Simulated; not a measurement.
# Dielectric response of PbS (110) films

How well do thin rocksalt PbS (110) films screen a perpendicular field?

Calculated with an electronic-structure code; plane-wave DFT, PBEsol, built-in PAW, in the first sound run; inputs show where later runs differ.

### Step 1. Set-up

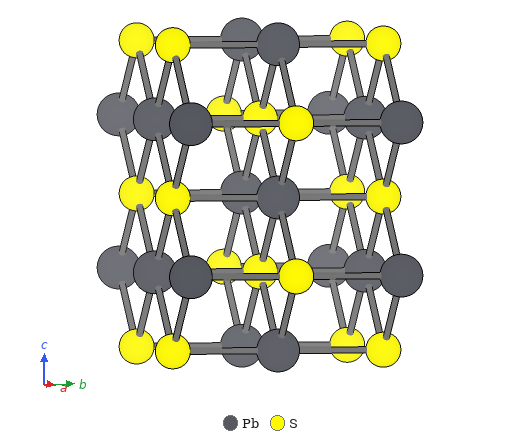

The starting structure, seen from the side, with the c axis up (lead dark grey, sulfur yellow). 2×1×1 cells are drawn. Some periodic images of atoms are drawn too.

The cell holds 10 atoms: 5 Pb and 5 S. Its edges and angles: a = 4.200 Å, b = 5.940 Å, c = 26.400 Å, α = 90.0°, β = 90.0°, γ = 90.0°. It derives from PbS (rocksalt PbS). Vacuum lies along c.

### Step 2. Relaxation, 10 atoms, units 5

The structure is relaxed first, because levels and dipoles at a surface follow the positions of the outer atoms.

input.yaml

```yaml
crystal:
  lattice:
    - [4.20021428, 0.0, 0.0]
    - [0.0, 5.94, 0.0]
    - [0.0, 0.0, 26.4004285605]
  atoms:
    - { symbol: Pb, position: [0.5, 0.5, 0.3409035569] }
    - { symbol: S, position: [0.5, 0.0, 0.3409035569] }
    - { symbol: Pb, position: [0.0, 0.0, 0.4204517785] }
    - { symbol: S, position: [0.0, 0.5, 0.4204517785] }
    - { symbol: Pb, position: [0.5, 0.5, 0.5] }
    - { symbol: S, position: [0.5, 0.0, 0.5] }
    - { symbol: Pb, position: [0.0, 0.0, 0.5795482215] }
    - { symbol: S, position: [0.0, 0.5, 0.5795482215] }
    - { symbol: Pb, position: [0.5, 0.5, 0.6590964431] }
    - { symbol: S, position: [0.5, 0.0, 0.6590964431] }
kpoints:
  mp_grid: { grid: [8, 6, 1] }
hamiltonian:
  xc: pbesol
scf:
  occupations: { method: fermi_dirac, width: 0.03 }
  convergence: { dr2_threshold: 1.0e-09 }
efield:
  axis: 3
  dipole_correction: true
  ramp_position: 0.97
  ramp_width: 0.06
relax:
  f_tol: 0.003
  max_steps: 100
output:
  write_potential: true
  write_density: true
  volumetric_format: npy
```

Run with:

```
> dft run input.yaml --threads 4 --pin off --max-ram 12288MiB --backend cpu --events-out ev --progress --plain --runs-dir out
```

Numbers of over 12 decimals in the logs are rounded to 6 here.

The log of the run:

```text
Engine: dft, aarch64-unknown-linux-gnu
Pseudopotentials: kind: paw
Pseudopotential: Pb, paw, valence charge 14, recommended cutoff 420 eV (normal), Pb.paw
Pseudopotential: S, paw, valence charge 6, recommended cutoff 420 eV (normal), S.paw
Functional definition: PBEsol
  exchange = pbesol_x
  correlation = pbesol_c
Crystal: 10 atoms, lattice volume = 658.671 Å³
Basis set: ecut = 420 eV, 12745 PW (Γ), exchange–correlation on 60×80×360 points (8 copies of the dense FFT grid, shifted against one another)
Bands: 60, of which v1, the nominal top of the filled ones, is band 50 counted from 1 (49 counted from 0)
Symmetry: 4 space group operations
k-points: 20 of 48
Non-local potential: Pb, projectors of the file, l = 0: 2, l = 1: 2, l = 2: 2, l = 3: 2
Non-local potential: S, projectors of the file, l = 0: 2, l = 1: 2, l = 2: 2
PAW form: soft (Blöchl's): semilocal exchange-correlation on the pseudo side does not see the compensation charge
PAW frozen core: Pb, regenerated for the run's functional, and the local potential with it (the file was generated under x = pbe(κ = 0.804, μ = 0.219515), c = pbe(β = 0.066725))
PAW frozen core: S, regenerated for the run's functional, and the local potential with it (the file was generated under x = pbe(κ = 0.804, μ = 0.219515), c = pbe(β = 0.066725))
PAW one-centre angular grid: Pb, 590 points (default); XC on 64 Gauss nodes
PAW one-centre angular grid: S, 110 points (default); XC on 64 Gauss nodes
Initial density: superposition of atomic densities (neutral atoms: chi_scale 0, normalization atom), corrected by the library's trained network
Initial wavefunctions: pseudopotential atomic-orbital guess
Functional: x = pbesol(κ = 0.804, μ = 0.123457), c = pbesol(β = 0.046)
SCF iter   1: F=—  HF=-63202.576051 eV  |F-HF|=—  |Δ(HF+E_count)|=         —  Δρ=2.65e-3  dr2=8.94e-2  ethr=1.77e-3  p=-0.000 e·Å  D=-1.22e-14 V/Å  ΔV_dip=0.00 eV  dr2_dipole=1.68e-8  V_vac-E_F(+/−)=4.38/4.38 eV  ⟨swp⟩=7.9  Hψ=5229  notcnv=0  defer=1
efield: sawtooth ramp at fractional position 0.9700 (set: `efield.ramp_position`, or a place that a band, a saddle search or an elastic batch's reference lends), width 0.0600; the density the first Hamiltonian is built on has a dipole p = -0.000 e·Å; the dipole correction subtracts the counter field D = -1.22e-14 V/Å, which shifts the + side's vacuum level by +0.00 eV against the − side's; the planar-averaged density in the ramp window peaks in size at 3.2e-6 e/Å³
preconditioner: auto → LDOS  [insulator: Δε(μ)=0.253 eV  Ē_g=13.555 eV  σ=0.030 eV  W_gap=0.78  n_scr=96 (ndim 8)  ℏωp=14.5 eV  f_vac=0.550  D(μ)=1.17/eV (n_scr^D=4)  ε∞_Penn≈2.1  β→1.0]
SCF iter   2: F=—  HF=-63202.578655 eV  |F-HF|=—  |Δ(HF+E_count)|=   2.60e-3  Δρ=2.62e-3  dr2=9.15e-2  ethr=8.94e-5  p=-0.000 e·Å  D=-2.87e-5 V/Å  ΔV_dip=0.00 eV  dr2_dipole=1.76e-7  V_vac-E_F(+/−)=4.46/4.46 eV  ⟨swp⟩=3.0  Hψ=2159  notcnv=0  defer=79
SCF iter   3: F=—  HF=-63202.556195 eV  |F-HF|=—  |Δ(HF+E_count)|=   2.25e-2  Δρ=6.50e-4  dr2=9.26e-3  ethr=8.94e-5  p=0.000 e·Å  D=1.36e-5 V/Å  ΔV_dip=-0.00 eV  dr2_dipole=3.37e-8  V_vac-E_F(+/−)=4.35/4.35 eV  ⟨swp⟩=3.0  Hψ=1861  notcnv=0  defer=79
SCF iter   4: F=—  HF=-63202.554415 eV  |F-HF|=—  |Δ(HF+E_count)|=   1.78e-3  Δρ=1.66e-4  dr2=1.07e-3  ethr=9.26e-6  p=-0.000 e·Å  D=-2.90e-6 V/Å  ΔV_dip=0.00 eV  dr2_dipole=1.33e-9  V_vac-E_F(+/−)=4.41/4.41 eV  ⟨swp⟩=2.2  Hψ=1820  notcnv=0  defer=79
SCF iter   5: F=—  HF=-63202.554240 eV  |F-HF|=—  |Δ(HF+E_count)|=   1.75e-4  Δρ=4.59e-5  dr2=2.72e-5  ethr=1.07e-6  p=-0.000 e·Å  D=-2.48e-7 V/Å  ΔV_dip=0.00 eV  dr2_dipole=2.45e-11  V_vac-E_F(+/−)=4.40/4.40 eV  ⟨swp⟩=2.0  Hψ=1423  notcnv=0  defer=79
SCF iter   6: F=—  HF=-63202.554432 eV  |F-HF|=—  |Δ(HF+E_count)|=   1.92e-4  Δρ=1.36e-5  dr2=2.63e-6  ethr=2.72e-8  p=0.000 e·Å  D=3.04e-7 V/Å  ΔV_dip=-0.00 eV  dr2_dipole=1.46e-11  V_vac-E_F(+/−)=4.40/4.40 eV  ⟨swp⟩=2.2  Hψ=2052  notcnv=0  defer=79
SCF iter   7: F=—  HF=-63202.554331 eV  |F-HF|=—  |Δ(HF+E_count)|=   1.01e-4  Δρ=4.63e-6  dr2=2.12e-7  ethr=2.63e-9  p=-0.000 e·Å  D=-1.60e-7 V/Å  ΔV_dip=0.00 eV  dr2_dipole=5.33e-12  V_vac-E_F(+/−)=4.40/4.40 eV  ⟨swp⟩=2.0  Hψ=2201  notcnv=0  defer=79
SCF iter   8: F=—  HF=-63202.554331 eV  |F-HF|=—  |Δ(HF+E_count)|=   8.46e-8  Δρ=1.81e-6  dr2=1.94e-8  ethr=2.12e-10  p=0.000 e·Å  D=4.51e-8 V/Å  ΔV_dip=-0.00 eV  dr2_dipole=2.33e-13  V_vac-E_F(+/−)=4.40/4.40 eV  ⟨swp⟩=2.0  Hψ=2115  notcnv=0  defer=79
SCF iter   9: F=—  HF=-63202.554331 eV  |F-HF|=—  |Δ(HF+E_count)|=   3.78e-8  Δρ=4.05e-7  dr2=1.57e-9  ethr=1.94e-11  p=-0.000 e·Å  D=-1.18e-7 V/Å  ΔV_dip=0.00 eV  dr2_dipole=2.34e-12  V_vac-E_F(+/−)=4.40/4.40 eV  ⟨swp⟩=2.0  Hψ=1505  notcnv=0  defer=79
SCF iter  10: F=-63202.554331 eV  HF=-63202.554331 eV  |F-HF|=2.91e-10  |Δ(HF+E_count)|=   4.60e-9  Δρ=8.99e-8  dr2=1.01e-10  ethr=1.00e-12  p=0.000 e·Å  D=1.39e-7 V/Å  ΔV_dip=-0.00 eV  dr2_dipole=2.95e-12  V_vac-E_F(+/−)=4.40/4.40 eV  ⟨swp⟩=8.0  Hψ=7650  notcnv=0
SCF 1 converged in 10 iterations: F = -63202.554331 eV  dr2 = 1.01e-10
  greatest PAW one-centre occupation: 0.982 electrons in one spin orbital (limit 2), on the Pb atom at site 2 (counted from 0), in its partial waves of l = 2
relax step   1: F+E_penalty+E_count = -63202.55433109 eV  Δ(F+E_penalty+E_count) = +0.000e0 eV  max|allowed force component| = 7.465e-1 eV/Å  Δτ_max = 0.0000 Å  (10 SCF iters, accepted)
Initial density: handed on by an earlier stage of this run
Initial wavefunctions: those handed on with the density
iter 1 solved again at ethr=2.18e-4 eV; its pass at ethr=3.10e-3 eV (dr2=2.18e-1 eV) is discarded
SCF iter   1: F=—  HF=-63202.945055 eV  |F-HF|=—  |Δ(HF+E_count)|=         —  Δρ=3.35e-3  dr2=2.20e-1  ethr=2.18e-4  p=0.000 e·Å  D=1.39e-7 V/Å  ΔV_dip=-0.00 eV  dr2_dipole=5.42e-12  V_vac-E_F(+/−)=4.27/4.27 eV  ⟨swp⟩=2.0  Hψ=5034  notcnv=0  defer=61
efield: sawtooth ramp at fractional position 0.9700 (set: `efield.ramp_position`, or a place that a band, a saddle search or an elastic batch's reference lends), width 0.0600; the density the first Hamiltonian is built on has a dipole p = 0.000 e·Å; the dipole correction subtracts the counter field D = 1.39e-7 V/Å, which shifts the + side's vacuum level by -0.00 eV against the − side's; the planar-averaged density in the ramp window peaks in size at 2.9e-7 e/Å³
preconditioner: auto → LDOS  [metal: Δε(μ)=0.059 eV  Ē_g=13.744 eV  σ=0.030 eV  W_gap=0.42  n_scr=96 (ndim 8)  ℏωp=14.5 eV  f_vac=0.564  D(μ)=0.99/eV (n_scr^D=4)  β→1.0]
[...]
SCF iter   4: F=—  HF=-63202.903009 eV  |F-HF|=—  |Δ(HF+E_count)|=   2.76e-5  Δρ=3.29e-5  dr2=2.30e-5  ethr=2.41e-7  p=-0.000 e·Å  D=-5.24e-9 V/Å  ΔV_dip=0.00 eV  dr2_dipole=8.50e-14  V_vac-E_F(+/−)=4.29/4.29 eV  ⟨swp⟩=2.0  Hψ=1788  notcnv=0  defer=77
SCF iter   5: F=—  HF=-63202.903233 eV  |F-HF|=—  |Δ(HF+E_count)|=   2.23e-4  Δρ=1.19e-5  dr2=3.75e-6  ethr=2.30e-8  p=0.000 e·Å  D=2.24e-8 V/Å  ΔV_dip=-0.00 eV  dr2_dipole=2.75e-14  V_vac-E_F(+/−)=4.28/4.28 eV  ⟨swp⟩=2.1  Hψ=1572  notcnv=0  defer=77
SCF iter   6: F=—  HF=-63202.903128 eV  |F-HF|=—  |Δ(HF+E_count)|=   1.05e-4  Δρ=4.11e-6  dr2=1.39e-7  ethr=3.75e-9  p=0.000 e·Å  D=1.40e-8 V/Å  ΔV_dip=-0.00 eV  dr2_dipole=4.64e-17  V_vac-E_F(+/−)=4.29/4.29 eV  ⟨swp⟩=2.0  Hψ=1504  notcnv=0  defer=77
SCF iter   7: F=—  HF=-63202.903128 eV  |F-HF|=—  |Δ(HF+E_count)|=   3.63e-8  Δρ=1.15e-6  dr2=1.08e-8  ethr=1.39e-10  p=0.000 e·Å  D=1.01e-8 V/Å  ΔV_dip=-0.00 eV  dr2_dipole=1.11e-15  V_vac-E_F(+/−)=4.29/4.29 eV  ⟨swp⟩=2.0  Hψ=2084  notcnv=0  defer=77
SCF iter   8: F=-63202.903128 eV  HF=-63202.903128 eV  |F-HF|=2.50e-9  |Δ(HF+E_count)|=   1.26e-8  Δρ=3.21e-7  dr2=5.10e-10  ethr=1.00e-12  p=0.000 e·Å  D=1.76e-8 V/Å  ΔV_dip=-0.00 eV  dr2_dipole=3.37e-18  V_vac-E_F(+/−)=4.29/4.29 eV  ⟨swp⟩=6.8  Hψ=8349  notcnv=0
SCF 3 converged in 8 iterations: F = -63202.903128 eV  dr2 = 5.10e-10
relax step   3: F+E_penalty+E_count = -63202.90312784 eV  Δ(F+E_penalty+E_count) = -5.694e-3 eV  max|allowed force component| = 2.619e-2 eV/Å  Δτ_max = 0.0415 Å  (8 SCF iters, accepted)
SCF iter   1: F=—  HF=-63202.903569 eV  |F-HF|=—  |Δ(HF+E_count)|=         —  Δρ=1.93e-4  dr2=5.57e-4  ethr=8.82e-6  p=0.000 e·Å  D=1.76e-8 V/Å  ΔV_dip=-0.00 eV  dr2_dipole=7.67e-15  V_vac-E_F(+/−)=4.30/4.30 eV  ⟨swp⟩=3.0  Hψ=2222  notcnv=0  defer=77
efield: sawtooth ramp at fractional position 0.9700 (set: `efield.ramp_position`, or a place that a band, a saddle search or an elastic batch's reference lends), width 0.0600; the density the first Hamiltonian is built on has a dipole p = 0.000 e·Å; the dipole correction subtracts the counter field D = 1.76e-8 V/Å, which shifts the + side's vacuum level by -0.00 eV against the − side's; the planar-averaged density in the ramp window peaks in size at 2.0e-7 e/Å³
preconditioner: auto → LDOS  [insulator: Δε(μ)=0.076 eV  Ē_g=13.688 eV  σ=0.030 eV  W_gap=0.53  n_scr=96 (ndim 8)  ℏωp=14.5 eV  f_vac=0.563  D(μ)=1.31/eV (n_scr^D=4)  ε∞_Penn≈2.1  β→1.0]
SCF iter   2: F=—  HF=-63202.903587 eV  |F-HF|=—  |Δ(HF+E_count)|=   1.74e-5  Δρ=1.64e-4  dr2=4.85e-4  ethr=5.57e-7  p=-0.000 e·Å  D=-1.17e-8 V/Å  ΔV_dip=0.00 eV  dr2_dipole=1.32e-15  V_vac-E_F(+/−)=4.31/4.31 eV  ⟨swp⟩=2.1  Hψ=2092  notcnv=0  defer=76
SCF iter   3: F=—  HF=-63202.903455 eV  |F-HF|=—  |Δ(HF+E_count)|=   1.31e-4  Δρ=3.65e-5  dr2=2.44e-5  ethr=4.85e-7  p=0.000 e·Å  D=3.37e-9 V/Å  ΔV_dip=-0.00 eV  dr2_dipole=7.30e-15  V_vac-E_F(+/−)=4.30/4.30 eV  ⟨swp⟩=2.0  Hψ=1826  notcnv=0  defer=76
SCF iter   4: F=—  HF=-63202.903665 eV  |F-HF|=—  |Δ(HF+E_count)|=   2.10e-4  Δρ=7.41e-6  dr2=7.81e-7  ethr=2.44e-8  p=-0.000 e·Å  D=-3.63e-9 V/Å  ΔV_dip=0.00 eV  dr2_dipole=5.12e-16  V_vac-E_F(+/−)=4.30/4.30 eV  ⟨swp⟩=2.0  Hψ=1828  notcnv=0  defer=76
SCF iter   5: F=—  HF=-63202.903565 eV  |F-HF|=—  |Δ(HF+E_count)|=   1.00e-4  Δρ=2.30e-6  dr2=6.44e-8  ethr=7.81e-10  p=-0.000 e·Å  D=-5.44e-9 V/Å  ΔV_dip=0.00 eV  dr2_dipole=3.98e-15  V_vac-E_F(+/−)=4.30/4.30 eV  ⟨swp⟩=2.0  Hψ=2125  notcnv=0  defer=76
SCF iter   6: F=—  HF=-63202.903565 eV  |F-HF|=—  |Δ(HF+E_count)|=   1.36e-8  Δρ=6.96e-7  dr2=1.17e-8  ethr=6.44e-11  p=-0.000 e·Å  D=-6.53e-9 V/Å  ΔV_dip=0.00 eV  dr2_dipole=4.15e-18  V_vac-E_F(+/−)=4.30/4.30 eV  ⟨swp⟩=2.0  Hψ=2128  notcnv=0  defer=76
SCF iter   7: F=-63202.903565 eV  HF=-63202.903565 eV  |F-HF|=1.23e-9  |Δ(HF+E_count)|=   4.10e-9  Δρ=2.28e-7  dr2=3.38e-10  ethr=1.00e-12  p=-0.000 e·Å  D=-4.31e-9 V/Å  ΔV_dip=0.00 eV  dr2_dipole=7.63e-16  V_vac-E_F(+/−)=4.30/4.30 eV  ⟨swp⟩=7.0  Hψ=7903  notcnv=0
SCF 4 converged in 7 iterations: F = -63202.903565 eV  dr2 = 3.38e-10
relax step   4: F+E_penalty+E_count = -63202.90356505 eV  Δ(F+E_penalty+E_count) = -4.372e-4 eV  max|allowed force component| = 1.925e-3 eV/Å  Δτ_max = 0.0125 Å  (7 SCF iters, accepted)
NSCF: frozen V_eff on 20 k-points
the band table was solved once a step of the walk had ended and its energy, with any forces and stress, was formed, with the checks that follow a solve (6056 applications of the Hamiltonian). They found nothing against the state; the energy, forces and stress were not computed again (output.eigenvalues in the input reference)
SCF converged after 7 iterations
Free energy (F): -63202.903565 eV
Harris-Foulkes:  -63202.903565 eV  (|F-HF|=1.23e-9)
Internal energy: -63202.899806 eV  (E = F + TS)
E sigma→0 (E₀):  -63202.901685 eV
Entropy (-TS):   -0.003759 eV (-0.376 meV/atom)
Fermi energy:    0.698848 eV
Dipole field:    D = 0.000000 V/Å  (p = 0.000000 e·Å, saw-weighted, corrected)
Work function:   Φ+ = 4.3015 eV   Φ− = 4.3015 eV
Levels:          The Fermi level and band energies are counted from a zero that moves with the ramp; work functions are not
--- Per-component energies (eV) ---
  E_band       = -1050.693212
  E_kinetic    = 1963.921371
  E_local      = -66721.111250  (includes V_loc(G=0)·N_el)
  E_nonlocal   = 1903.992687
  E_hartree    = 32292.262760
  E_xc         = -1574.097942
  E_vxc        = -1097.412578  (∫ρ·V_xc dr)
  E_paw        = -54189.218568  (= ΣΔE_a)
  E_vpaw       = -1684.610168  (= ΣTr[D̂ρ^β])
  E_aug_tail   = 0.000245  (compensation charges beyond the density's cutoff)
  E_efield     = 0.000000  (sawtooth field / dipole correction)
  E_vefield    = 0.000000  (∫n·V_field dr)
  E_ewald      = 23120.730562
  E_core_change = 0.620330  (= ΣΔE_core)
  E_smearing   = -0.003759  (= −TS)
  E_closure    = -0.000000  (closes the sum)
  Σ components = -63202.903565   (vs F -63202.903565, Δ=0.00e0)
--- Forces (eV/Å), atoms counted from 1 ---
  atom   1  Pb     0.00000000     0.00000000     0.00181438
  atom   2  S      0.00000000     0.00000000     0.00192527
  atom   3  Pb     0.00000000     0.00000000    -0.00010131
  atom   4  S      0.00000000     0.00000000    -0.00132334
  atom   5  Pb     0.00000000     0.00000000    -0.00000009
  atom   6  S      0.00000000     0.00000000     0.00000004
  atom   7  Pb     0.00000000     0.00000000     0.00010128
  atom   8  S      0.00000000     0.00000000     0.00132315
  atom   9  Pb     0.00000000     0.00000000    -0.00181406
  atom  10  S      0.00000000     0.00000000    -0.00192534
  max |Σ_I F_I| component: 2.66e-8 eV/Å
--- Band table (eV; the first three rows and the last of 20) ---
  k-point 0: bands = [... 46 lower, -0.8157, -0.6313, -0.2906, -0.2130, 1.6518, 1.9373, 2.8721, 3.2289, ... 6 higher]
  k-point 1: bands = [... 46 lower, -0.8534, -0.5976, -0.2195, -0.1743, 1.4295, 1.8748, 2.7478, 2.9211, ... 6 higher]
  k-point 2: bands = [... 46 lower, -0.5279, -0.5224, -0.1298, 0.2015, 0.9680, 1.7990, 2.1884, 2.5070, ... 6 higher]
  k-point 19: bands = [... 46 lower, -0.1291, 0.0225, 0.0761, 0.6500, 0.6659, 1.6971, 1.9955, 2.1955, ... 6 higher]
--- Relaxed structure (4 steps of the walk, 4 accepted, 0 SCFs on fresh bases) ---
  F+E_penalty+E_count = -63202.90356505 eV   max|allowed force component| = 1.925e-3 eV/Å
  atoms:
    - { symbol: Pb, position: [0.5, 0.5, 0.347450] }
    - { symbol: S, position: [0.5, 0.0, 0.346869] }
    - { symbol: Pb, position: [0.0, 0.0, 0.417645] }
    - { symbol: S, position: [0.0, 0.5, 0.417692] }
    - { symbol: Pb, position: [0.5, 0.5, 0.500000] }
    - { symbol: S, position: [0.5, 0.0, 0.500000] }
    - { symbol: Pb, position: [0.0, 0.0, 0.582355] }
    - { symbol: S, position: [0.0, 0.5, 0.582308] }
    - { symbol: Pb, position: [0.5, 0.5, 0.652550] }
    - { symbol: S, position: [0.5, 0.0, 0.653131] }
```

Wall time 99 s (4 threads of Arm Neoverse V1, shared host); peak memory 1.4 GiB.

Step by step:

| step | energy less that of the first step (eV) | largest force component (eV/Å) |
| --- | --- | --- |
| 1 | 0.0000 | 0.7465 |
| 2 | -0.3431 | 0.1311 |
| 3 | -0.3488 | 0.0262 |
| 4 | -0.3492 | 0.0019 |

The run keeps the 4 symmetry operations that it works with, so distortions that break them were not tested.

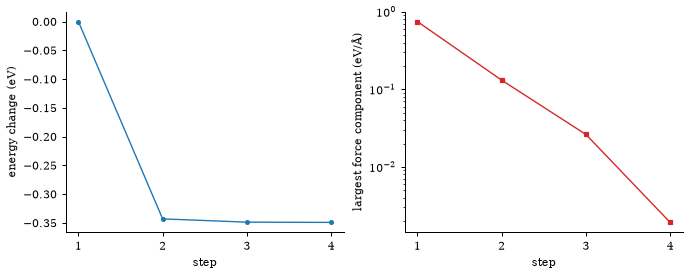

Energy and largest force along the relaxation.

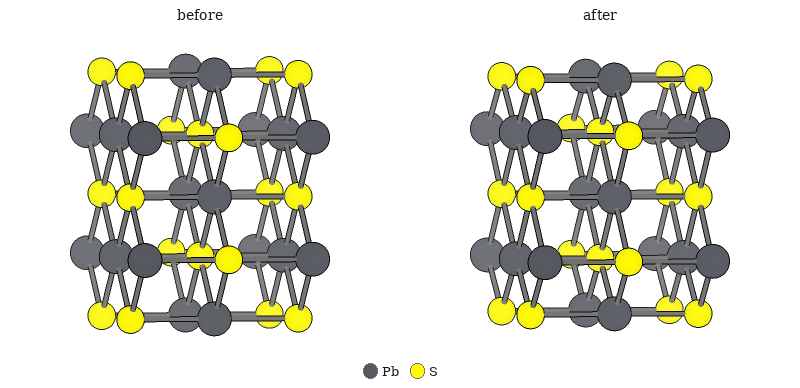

The structure before and after the relaxation, drawn at the same scale.

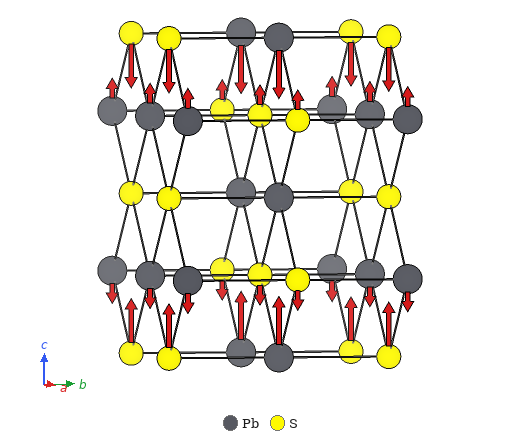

Displacements in the relaxation, exaggerated; the longest in the cell stands for 0.17 Å. 2×1×1 cells are drawn. Some periodic images of atoms are drawn too.

The atoms that moved most (Å):

| atom | dx | dy | dz | length |
| --- | --- | --- | --- | --- |
| Pb9 | 0.000 | 0.000 | -0.173 | 0.173 |
| Pb1 | 0.000 | 0.000 | 0.173 | 0.173 |
| S2 | 0.000 | 0.000 | 0.158 | 0.158 |
| S10 | 0.000 | 0.000 | -0.158 | 0.158 |
| Pb7 | 0.000 | 0.000 | 0.074 | 0.074 |
| Pb3 | 0.000 | 0.000 | -0.074 | 0.074 |
| S8 | 0.000 | 0.000 | 0.073 | 0.073 |
| S4 | 0.000 | 0.000 | -0.073 | 0.073 |

This step gave:

- energy at zero smearing: -63202.9017 eV
- work function, upper face: 4.301 eV
- dipole along the normal: 5.88e-8 e·Å

Running mean over 2.1 Å of the planar mean; the ramp of the sawtooth is left out. The electron's electrostatic potential energy less the Fermi level by z:

| z (Å) | electron's electrostatic potential energy less the Fermi level (eV) |
| --- | --- |
| 4 | 4.30 |
| 5 | 4.30 |
| 6 | 4.28 |
| 7 | 4.01 |
| 8 | 0.816 |
| 9 | -3.51 |
| 10 | -5.10 |
| 11 | -4.27 |
| 12 | -3.57 |
| 13 | -3.76 |
| 14 | -3.57 |
| 15 | -3.85 |
| 16 | -5.06 |
| 17 | -4.39 |
| 18 | -1.25 |
| 19 | 3.36 |
| 20 | 4.25 |
| 21 | 4.30 |
| 22 | 4.30 |
| 23 | 4.30 |

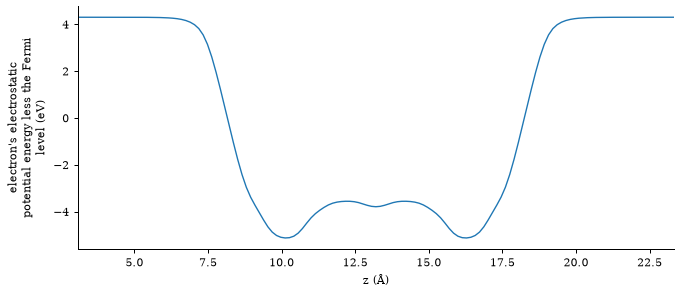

Electron's electrostatic potential energy less the Fermi level, plotted against z.

The relaxation took 4 steps and lowered the energy by 0.35 eV; the largest force on the free atoms ends at 0.0019 eV/Å.

The work function of the upper face is 4.30 eV.

[end of part 1 of 5]

[Logs are printed without paths, hosts, clocks, repeated set-up lines and the standing remarks that a program may print on its own settings, such as how far it seeks lower states.]

[Hosts, paths, dates, database ids (printed as entryN), source tags and the programs' standing remarks are cut or masked in the printed files.]

[Maps of the electrostatic potential energy from the program leave out the sawtooth potential of an applied field or a dipole correction, so their vacuum need not be flat; planar profiles and work functions include it.]
